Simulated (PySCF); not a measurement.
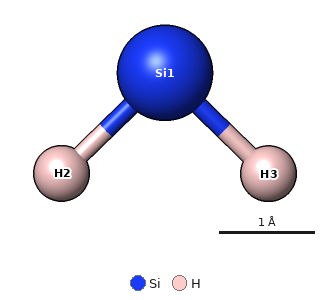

*The structure as given in the input (ball-and-stick view, seen on its broad side; atoms are numbered from 1 in the order of the input).*

Bond lengths as drawn: H–Si 1.53 Å.

# Frequency calculation of SiH$_{2}$

The run: frequency calculation of SiH$_{2}$. Method and program: RKS PBE0-D4/def2-TZVP, density fitting (PySCF 2.14.0).

The geometry comes from this level: PBE0-D4/def2-TZVP.

### The input
```python
import json, numpy as np
from pyscf import gto, scf, dft, mp, cc
EV, BOHR = 27.211386245988, 0.529177210903
mol = gto.M(atom="""
Si -0.062021 0.821962 -1.586995
H 0.064641 -0.212278 -2.701143
H 1.311877 1.394783 -1.920606
""", basis="def2-tzvp", charge=0, spin=0, max_memory=8670, verbose=0)
def mean_field(mol, dm=None):
    mf = dft.RKS(mol, xc="pbe0").density_fit()
    mf.conv_tol = 1e-9; mf.grids.level = 4
    mf.kernel(dm0=dm)
    if not mf.converged: mf = mf.newton().run(mf.mo_coeff, mf.mo_occ)
    assert mf.converged
    return mf
def d4(mol):
    from pyscf.dispersion.dftd4 import DFTD4Dispersion
    real = gto.M(atom=[(mol.atom_pure_symbol(i), mol.atom_coord(i)) for i in range(3)], unit='B', charge=mol.charge, spin=None, basis='def2-svp', verbose=0)
    r = DFTD4Dispersion(real, xc="pbe0", atm=True).get_dispersion(grad=True); return r["energy"], r["gradient"]
def energy_and_gradient(mol, dm=None):
    mf = mean_field(mol, dm); e, g = d4(mol)
    return mf, (mf.e_tot + e) * EV, (mf.nuc_grad_method().kernel()[:3] + g) * EV / BOHR
out = {}
from pyscf.hessian import thermo
mf = mean_field(mol); n = mol.natm; h = mf.Hessian().kernel(); x0 = mol.atom_coords()
for i in range(n):
    for a in range(3):
        g = []
        for s in (1, -1):
            x = x0.copy(); x[i, a] += s * 0.005; g.append(d4(mol.set_geom_(x, unit='B', inplace=False))[1])
        h[i, :, a, :] += (g[0] - g[1]) / 0.01
for i in range(n): h[i, i] -= h[i].sum(0)  # translational sum rule: the analytic Hessian lacks the grid's response
w = thermo.harmonic_analysis(mol, h, imaginary_freq=False)['freq_wavenumber']; r = w[w > 0] * 1.239842e-4; T = [298.15, 498.15, 698.15, 898.15]
print("Vibrations: " + " ".join(f"{a:.2f}" for a in w) + f" cm⁻¹, zero-point energy {r.sum() / 2:.6f} eV")
A = [r.sum() / 2 + 8.617333e-5 * t * np.log(1 - np.exp(-r / 8.617333e-5 / t)).sum() for t in T]
out.update(energy=(mf.e_tot + d4(mol)[0]) * EV, converged=True, hessian=(h.transpose(0, 2, 1, 3).reshape(3 * n, -1) * EV / BOHR**2).round(5).tolist(), temperatures=T, free_energy=A)
out['s2'] = mf.spin_square()[0]; out['nelec'] = mol.nelec
print(f"Total energy {out['energy']:.6f} eV, <S^2> {out['s2']:.4f}")
json.dump(out, open("out.json", "w"), default=float)
```

Launched with:
```bash
OMP_NUM_THREADS=4 python run.py
```

### The program's output
```
Vibrations: 1010.42 2047.05 2050.47 cm⁻¹, zero-point energy 0.316651 eV
Total energy -7904.548939 eV, <S^2> 0.0000
```

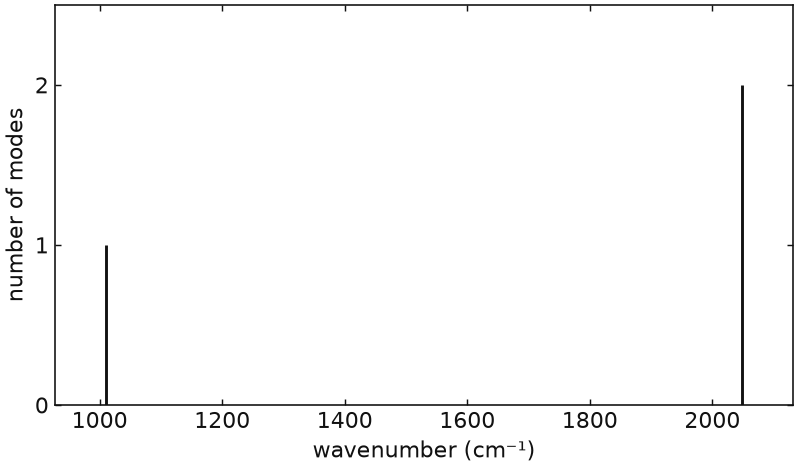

*Harmonic vibrational wavenumbers from the force constants; neighbouring modes closer than 5 cm⁻¹ are counted in one stick.*

3 modes from 1010 to 2050 cm⁻¹, none imaginary.

### Summary

```tsv
quantity	value
outcome	converged
total energy	−7904.5489 eV
hardware	4 threads of Arm Neoverse N1, 23 GiB of memory available, shared host
wall time	6.6 s (CPU time 19 s)
peak memory	0.64 GiB
```
